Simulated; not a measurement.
A series of calculations on CH$_{2}$AlCl and related structures

Part 1: Relaxation

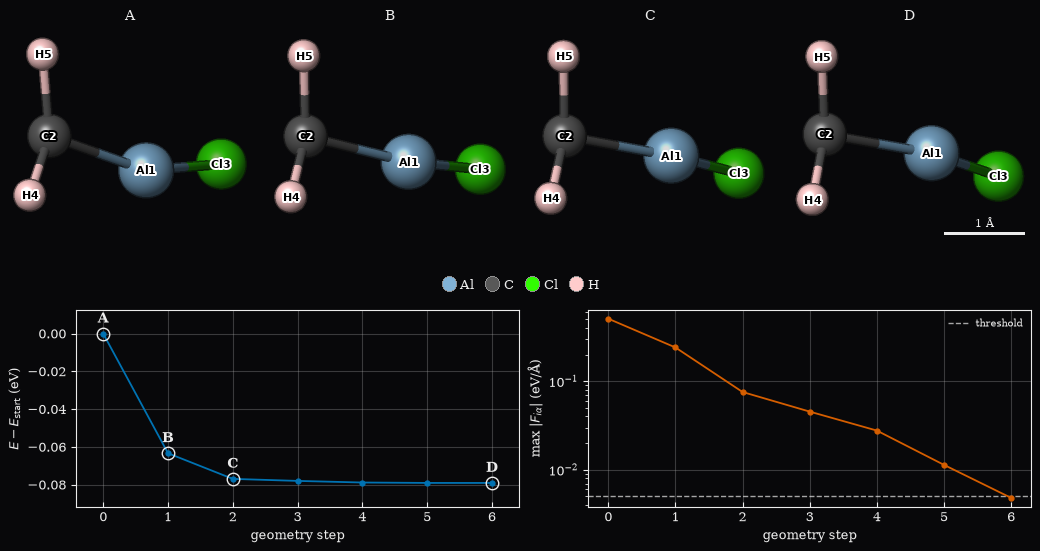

Frames of a relaxation of CH2AlCl, marked on the history of the run. A ball-and-stick model, seen from a free direction.

It is one of the separated products of a reaction.

Computed with an electronic-structure code, RKS PBE0-D4/def2-TZVP. Set-up: force threshold 0.005 eV/Å; at most 200 steps.

### Describe the path.

After 6 geometry steps the energy has fallen by 0.079 eV. The largest force component goes from 0.51 to 0.0048 eV/Å. Al1 moves most after the best rigid fit: 0.23 Å. Largest moves by element: Al 0.23 Å, Cl 0.16 Å, H 0.11 Å, C 0.07 Å. Among the contacts that change: Al1–C2 1.795 → 1.809 Å, Al1–Cl3 2.088 → 2.079 Å. Among the angles between lasting bonds that change: Al1–C2–H5 120.3° → 115.8°, Al1–C2–H4 118.1° → 115.8°. Among other motions, groups turn about Al1–C2 by about 45°. Cost: 14 s on 4 threads of Intel Xeon @ 2.50GHz, with other jobs on the host. From step 0 to 1: Al1 moves most (0.11 Å), energy −0.063 eV. From step 1 to 2: Al1 moves most (0.08 Å), energy −0.014 eV. From step 2 to 6: H4 moves most (0.04 Å), energy −0.002 eV.

```csv
step,"E − E(0), eV","largest force component, eV/Å"
0,0.0000,0.5078
1,-0.0633,0.2405
2,-0.0769,0.0755
3,-0.0780,0.0454
4,-0.0788,0.0277
5,-0.0790,0.0114
6,-0.0790,0.0048
```

Part 2: Relaxation

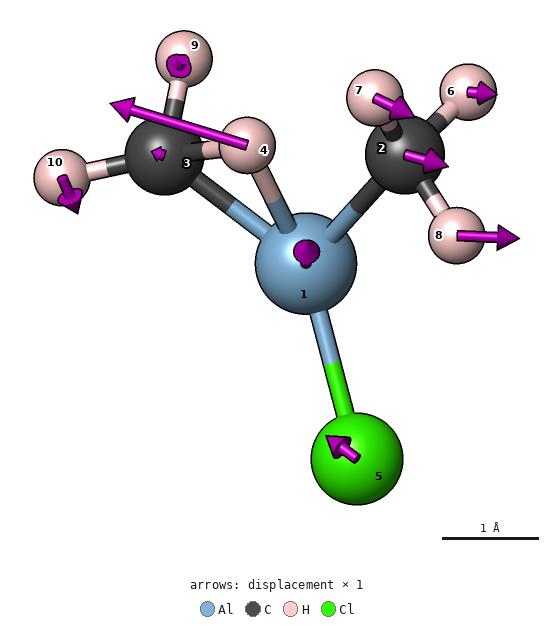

A relaxation of C₂H₆AlCl (started from a transition state, displaced along its imaginary mode). The starting structure is drawn; purple arrows show the displacements, at their true length. The two geometries are superimposed by the best rigid fit.

A ball-and-stick model, seen at a tilt.

All numbers below come from RKS PBE0-D4/def2-TZVP.

The input:
```yaml
crystal:
  periodic: [false, false, false]
  atoms:
    - {symbol: Al, position_ang: [-0.895311, 0.233322, -0.517666]}
    - {symbol: C, position_ang: [0.662332, 0.962966, 0.564666]}
    - {symbol: C, position_ang: [-0.439082, -1.538637, -0.216061]}
    - {symbol: H, position_ang: [0.522780, -0.600763, -0.013899]}
    - {symbol: Cl, position_ang: [-1.542570, 1.544600, -2.031157]}
    - {symbol: H, position_ang: [0.292951, 1.169176, 1.565382]}
    - {symbol: H, position_ang: [1.702621, 0.623611, 0.696757]}
    - {symbol: H, position_ang: [0.748675, 1.871483, -0.025480]}
    - {symbol: H, position_ang: [-0.472392, -1.840545, 0.831319]}
    - {symbol: H, position_ang: [-0.580005, -2.425213, -0.853761]}
basis:
  gaussian: {orbitals: def2-TZVP}
hamiltonian: {xc: pbe0, dispersion: d4}
relax: {f_tol: 0.005, max_steps: 200}
```

Command:
```bash
dft run in.yaml --threads 4 --pin off --events-out ev --progress --plain --max-ram 9574MiB
```

Which element moves most?

Answer. Hydrogen: up to 1.51 Å, against 0.54 Å for aluminium.

What did the optimiser do to the structure, and how much energy did it gain?

Answer. The energy falls by 64.7 kcal/mol in 16 accepted moves (18 points after the start). The largest force component goes from 3.1 to 0.0044 eV/Å. The line search rejected the trial steps at points 15, 16 of the run, counted from 0. The forces were under the threshold at step 11 (counted from 0), but the run went on from there. The atom that moves furthest after the best rigid fit is H4 (1.51 Å). By element the largest moves are H 1.51 Å, Al 0.54 Å, C 0.50 Å, Cl 0.46 Å. Among the contacts that change: Al1–H4 1.721 → 2.551 Å, C3–H4 1.359 → 1.094 Å, Al1–C2 2.032 → 1.943 Å, Al1–C3 1.854 → 1.943 Å. Among the angles between lasting bonds that change: Al1–C3–H4 62.5° → 111.2°, C2–Al1–C3 93.9° → 124.8°, H4–C3–H10 137.1° → 108.3°. Cost: 78 s on 4 threads of Intel Xeon @ 2.50GHz (shared host).

Part 3: Reaction

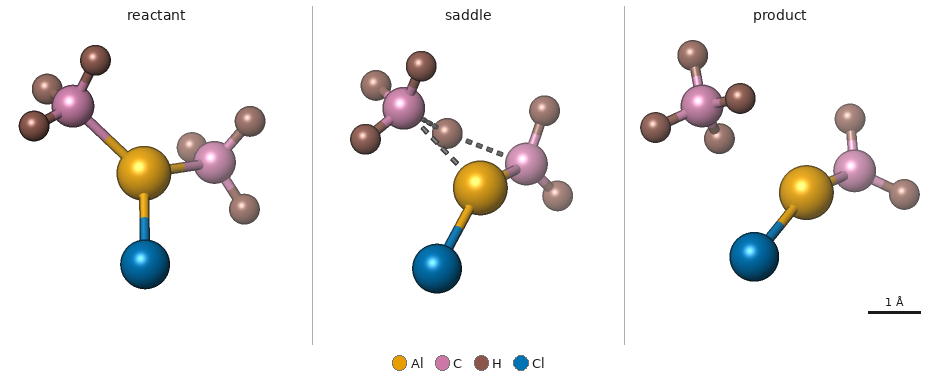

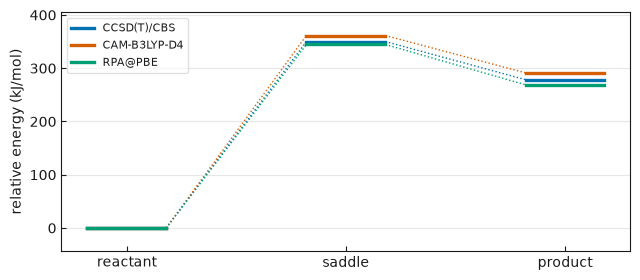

A reaction step of C$_{2}$H$_{6}$AlCl, with its energy diagram. A ball-and-stick model, seen from a free direction. Dashed sticks mark bonds that form or break.

Stationary points at PBE0-D4/def2-TZVP, single-point energies with CCSD(T)/CBS, CAM-B3LYP-D4, RPA@PBE (def2-TZVPP where no basis is named). The energies are electronic, without zero-point or thermal terms, and both ends are the relaxed geometries reached downhill from the saddle, with any fragments still in contact. CCSD(T)/CBS stands for a frozen-core estimate: MP2 correlation extrapolated from def2-TZVPP and def2-QZVPP, CCSD(T) minus MP2 from the smaller set.

Question: What happens, and what does it cost?

Answer: Counted by bonded pieces, the reactant holds C₂H₆AlCl and the product holds CH₂AlCl + CH₄. From the reactant over the saddle to the product, a bond forms: C–H (3.66 → 1.33 → 1.10 Å). Bonds break: Al–C (1.94 → 2.18 → 2.65 Å), C–H (1.09 → 1.68 → 2.74 Å). The saddle has one imaginary mode, 1246i cm⁻¹. The end the reactant keeps a soft imaginary mode of 49i cm⁻¹, so it isn't quite a minimum. With CCSD(T)/CBS the barrier is 350.1 kJ/mol from the reactant and 71.6 kJ/mol from the product, and the product lies 278.5 kJ/mol above the reactant.

```csv
level,barrier from the reactant (kJ/mol),barrier from the product (kJ/mol),the product less the reactant (kJ/mol)
CCSD(T)/CBS,350.1,71.6,278.5
CAM-B3LYP-D4,361.4,70.1,291.3
RPA@PBE,344.6,75.7,268.9
```

Against CCSD(T)/CBS, RPA@PBE comes closest on the barrier from the reactant (−5.5 kJ/mol) and CAM-B3LYP-D4 misses most (+11.3 kJ/mol).

Part 4: Reaction

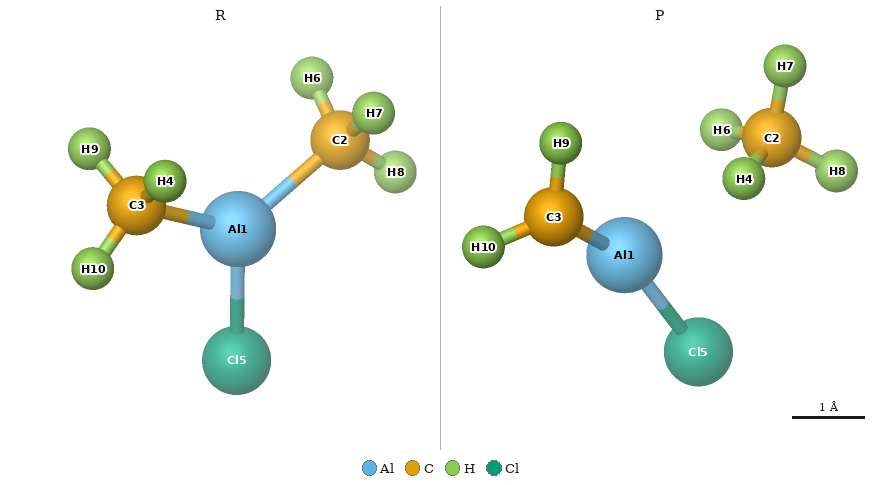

Reactant (R) and product (P) of one elementary step of C2H6AlCl. Style: ball-and-stick. Shown at a tilt.

Stationary points at PBE0-D4/def2-TZVP, single-point energies with wB97X-V, CCSD(T), RPA@PBE (def2-TZVPP where no basis is named). The energies are electronic, without zero-point or thermal terms, and both ends are the relaxed geometries reached downhill from the saddle, with any fragments still in contact.

Question: What is the transition state like, and how high is the barrier?

Answer: Counted by bonded pieces, R holds C₂H₆AlCl and P holds CH₂AlCl + CH₄. From R over the saddle to P, a bond forms: C2–H4 (3.66 → 1.33 → 1.10 Å). Bonds break: Al1–C2 (1.94 → 2.18 → 2.65 Å), C3–H4 (1.09 → 1.68 → 2.74 Å). The saddle has one imaginary mode, 1246i cm⁻¹. The end R keeps a soft imaginary mode of 49i cm⁻¹, so it isn't quite a minimum. With wB97X-V the barrier is 3.80 eV from R and 0.71 eV from P, and P lies 3.08 eV above R.

```tsv
level	barrier from R (eV)	barrier from P (eV)	P less R (eV)
wB97X-V	3.80	0.71	3.08
CCSD(T)	3.64	0.77	2.87
RPA@PBE	3.57	0.78	2.79
```

At 2 of the 3 structures the mean-field solution behind CCSD(T) isn't stable (a lower one of broken symmetry exists), so those energies are less reliable.

The saddle point in the same view, with dashed sticks for the bonds that form or break:

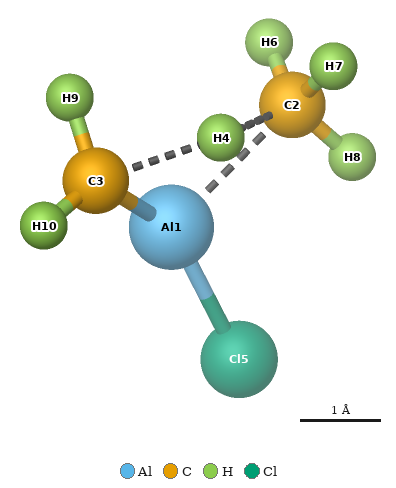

Part 5: Path

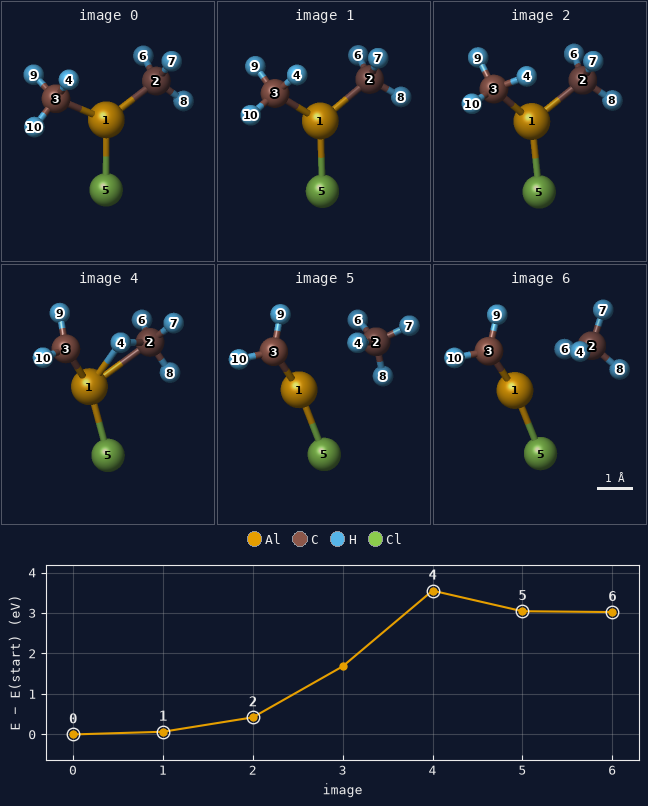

NEB run on C₂H₆AlCl. Images are numbered from 0 (start) to 6 (end). The picture is a ball-and-stick view, seen at a tilt.

Level of theory: RKS PBE0-D4/def2-SVP. Run with 5 movable images; climbing image.

Q: Describe the mechanism and the energy profile.

A: Forward barrier 3.55 eV, backward barrier 0.53 eV, with image 4 at the top; the reaction energy is +3.02 eV. Breaking: Al1–C2 (1.94 → 2.19 at the top → 2.65 Å), C3–H4 (1.09 → 1.68 at the top → 2.74 Å). Forming: C2–H4 (3.66 → 1.33 at the top → 1.10 Å). The band converged in 25 iterations. The largest component of the band force went from 3.3 to 0.03 eV/Å. The climbing image converged on the top of the path. The largest force component is 0.29 eV/Å at the start and 0.29 eV/Å at the end; unless such forces sit on atoms held in place, that end is no minimum, and the barrier measured from it can be far off.
